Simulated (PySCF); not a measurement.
C$_{3}$H$_{5}$F$_{3}$O$_{3}$Si (SMILES O=C(O)CO[SiH2]C(F)(F)F)

```json
{"atom": "O", "x (Å)": "2.4718", "y (Å)": "1.4306", "z (Å)": "-0.7923"}
{"atom": "C", "x (Å)": "1.6451", "y (Å)": "0.6469", "z (Å)": "-0.4242"}
{"atom": "O", "x (Å)": "1.0296", "y (Å)": "0.7186", "z (Å)": "0.7552"}
{"atom": "C", "x (Å)": "1.1859", "y (Å)": "-0.5457", "z (Å)": "-1.2406"}
{"atom": "O", "x (Å)": "0.1808", "y (Å)": "-1.3169", "z (Å)": "-0.6700"}
{"atom": "Si", "x (Å)": "-0.8005", "y (Å)": "-1.1682", "z (Å)": "0.5981"}
{"atom": "C", "x (Å)": "-1.7843", "y (Å)": "0.5252", "z (Å)": "0.5094"}
{"atom": "F", "x (Å)": "-3.1214", "y (Å)": "0.3695", "z (Å)": "0.4992"}
{"atom": "F", "x (Å)": "-1.4883", "y (Å)": "1.2276", "z (Å)": "-0.6093"}
{"atom": "F", "x (Å)": "-1.5239", "y (Å)": "1.3653", "z (Å)": "1.5371"}
{"atom": "H", "x (Å)": "1.2757", "y (Å)": "1.5150", "z (Å)": "1.2528"}
{"atom": "H", "x (Å)": "2.0594", "y (Å)": "-1.1841", "z (Å)": "-1.4248"}
{"atom": "H", "x (Å)": "0.8407", "y (Å)": "-0.1606", "z (Å)": "-2.2087"}
{"atom": "H", "x (Å)": "-0.2206", "y (Å)": "-1.2043", "z (Å)": "1.9332"}
{"atom": "H", "x (Å)": "-1.7545", "y (Å)": "-2.2110", "z (Å)": "0.2629"}
```

Geometry: GFN2-xTB.

Level of theory: PySCF 2.14.0, PBE0/pcSseg-1, SCF density, gas phase, non-relativistic.

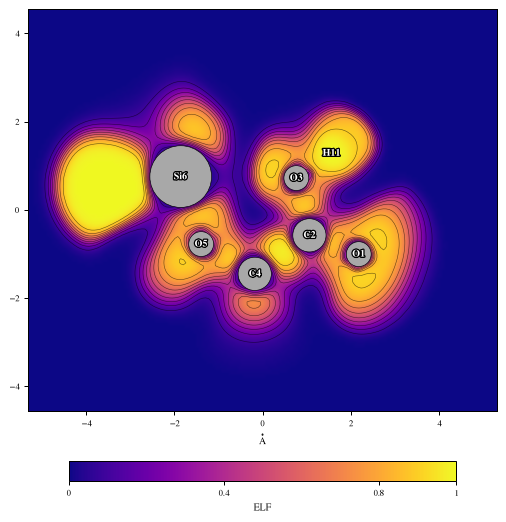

Figure 1. ELF on the plane of atoms C2, C4 and O5. Grey discs cover the atomic cores.

Describe what can be read from this map.

The section cuts through O, C, Si and H sites.
C–O (1.20 Å): the ELF peaks at about 0.85 between the atoms (a multiple bond).
C–C (1.52 Å): the ELF peaks at about 0.95 between the atoms; a covalent bond.
Si–O (1.61 Å): the ELF peaks at about 0.85 between the atoms (a short, strongly polar bond).
O–H (0.97 Å): the ELF climbs to about 1 towards the hydrogen, as it does in any bond to H: a covalent bond by its length.
C–O (1.33 Å): the ELF peaks at about 0.90 between the atoms; a polar covalent bond.
The ELF also peaks beside O1 and O5, away from the bonds: lone-pair regions.

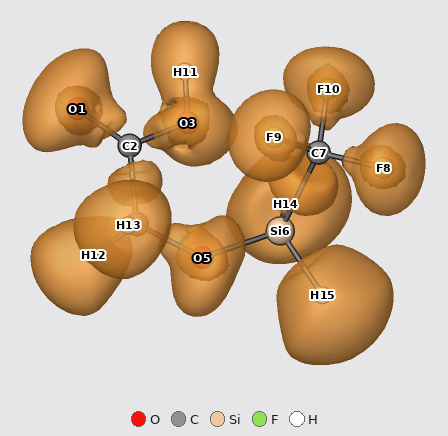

Figure 2. Isosurface of the electron localisation function at 0.75 (orange), seen across its widest extent. Only the valence region is drawn (cores and ρ < 0.01 e/Å³ removed).

What do the ELF domains correspond to?

The surface consists of one region between bonded C–C atoms (shared pairs), one region between bonded C–Si atoms (shared pairs), four regions around hydrogen nuclei, three regions on F in which the atom's valence shell and bonds are merged, two regions on O in which the atom's valence shell and bonds are merged and one joined region spread over several atoms (H, O), in which their bonds and any lone pairs are merged. Along the contacts the grid gives the following. C–F (1.35 Å): the ELF peaks at about 0.85 between the atoms: a shared but strongly polarised pair.

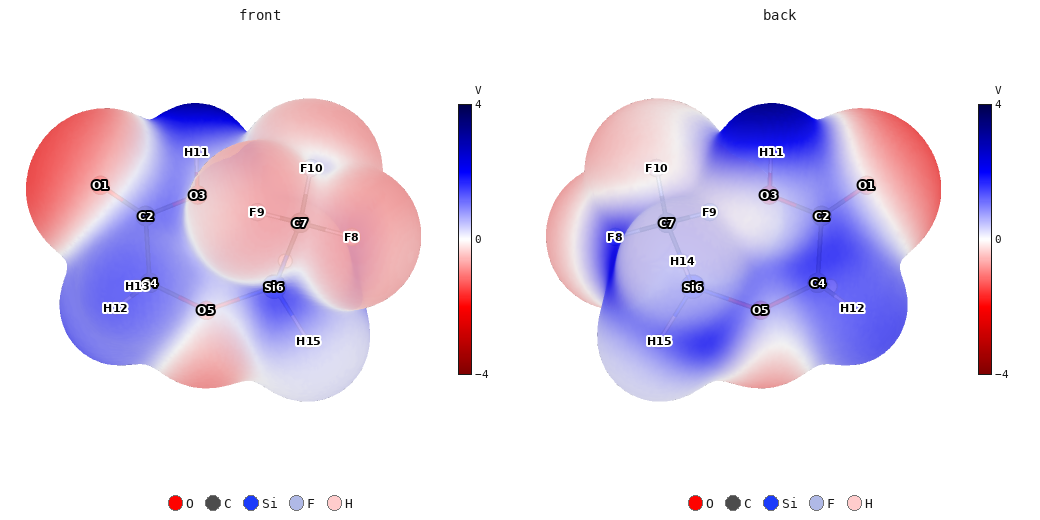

Figure 3. The molecular electrostatic potential painted on the density surface at 0.002 e/bohr³, seen from the front and from behind; red is negative and blue positive.

Where is the surface potential most negative and most positive?

The most negative region (about −1.3 V) lies over O1, the most positive (about +3.1 V) over H11. O1 is a likely acceptor of a hydrogen bond.

How polar is the molecule by this calculation?

Its dipole moment is 2.23 D.

The PBE0/pcSseg-1 NMR shielding run behind this (15 atoms in its input) took 54 s (wall time) on one thread of Arm Neoverse V1, with a peak memory of 0.83 GiB. The host was shared, so the time is rough.
